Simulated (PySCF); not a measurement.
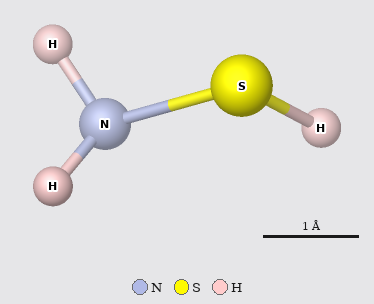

Fig. 1: The structure (ball-and-stick view, seen at a tilt). Bond lengths as drawn: H–N 1.01 Å, H–S 1.34 Å and N–S 1.72 Å.

Single-point calculation of NH3S

- system: NH3S (Thiohydroxylamine), multiplicity 3
- method: B3LYP/6-31G*, UKS (PySCF 2.14.0)

The geometry is that of the parent species in another charge or spin state. The geometry comes from this level: GFN2-xTB.

### Input file (input.py)
```python
from pyscf import gto, dft

system = gto.Mole()
system.atom = '''
N   -0.162760  -0.507400  -0.231700
S    0.168270   0.954370   0.610330
H    0.015040  -1.300690   0.375430
H   -1.135990  -0.524720  -0.519210
H    1.115440   1.378440  -0.234860
'''
system.charge = 0
system.verbose = 3
system.basis = '6-31g*'
system.max_memory = 1860
system.spin = 2
system.build()

mf = dft.UKS(system)
mf.xc = 'b3lyp'
mf.conv_tol = 1e-10
mf.grids.level = 5
mf.kernel()
if not mf.converged:
    mf = mf.newton().run(mf.mo_coeff, mf.mo_occ)

energy = mf.e_tot
print('E(%s) = %.9f' % ('B3LYP', energy))
```

Launched with:
```bash
OMP_NUM_THREADS=1 python input.py
```

### Output
```
WARN: HOMO -0.0499882998758077 >= LUMO -0.274144641066289

WARN: HOMO -0.0400722087876275 >= LUMO -0.15184414326979

WARN: HOMO -0.061601225209921 >= LUMO -0.179503456630027

WARN: HOMO -0.0808268860079724 >= LUMO -0.199970745733051

WARN: HOMO -0.0733695270624231 >= LUMO -0.182798696476314

WARN: HOMO -0.0745943168965817 >= LUMO -0.182908020304366

WARN: HOMO -0.0744045230268413 >= LUMO -0.182463909324641

WARN: HOMO -0.0743830429318773 >= LUMO -0.182384631287838

WARN: HOMO -0.0743834544955164 >= LUMO -0.182406049208702

WARN: HOMO -0.0743844983258328 >= LUMO -0.182404873446311

WARN: HOMO -0.0743753909135076 >= LUMO -0.182379250497389

WARN: HOMO -0.0743730497464434 >= LUMO -0.18228635981287

WARN: HOMO -0.07438524923738 >= LUMO -0.182328388374585

WARN: HOMO -0.0743590982058255 >= LUMO -0.182301638285514

WARN: HOMO -0.0743837469660718 >= LUMO -0.182365835992972

WARN: HOMO -0.0743846036852922 >= LUMO -0.182409777762967

WARN: HOMO -0.0743863982528135 >= LUMO -0.182433485825807

WARN: HOMO -0.0743859814437906 >= LUMO -0.182429716825507

WARN: HOMO -0.0743861280323577 >= LUMO -0.182431018536943

WARN: HOMO -0.0743861913273349 >= LUMO -0.182432099525716

WARN: HOMO -0.0743861893416153 >= LUMO -0.182432089505256

converged SCF energy = -454.529472959591  <S^2> = 2.0042891  2S+1 = 3.002858
E(B3LYP) = -454.529472960
```

### Results in brief

```tsv
quantity	value
outcome	converged
total energy	−454.529473 hartree
basis functions	38
⟨S²⟩	2.004
dipole moment	0.38 D
hardware	1 thread of Arm Neoverse V1, 24 GiB of memory available, shared host
wall time	14 s
peak memory	0.28 GiB
```
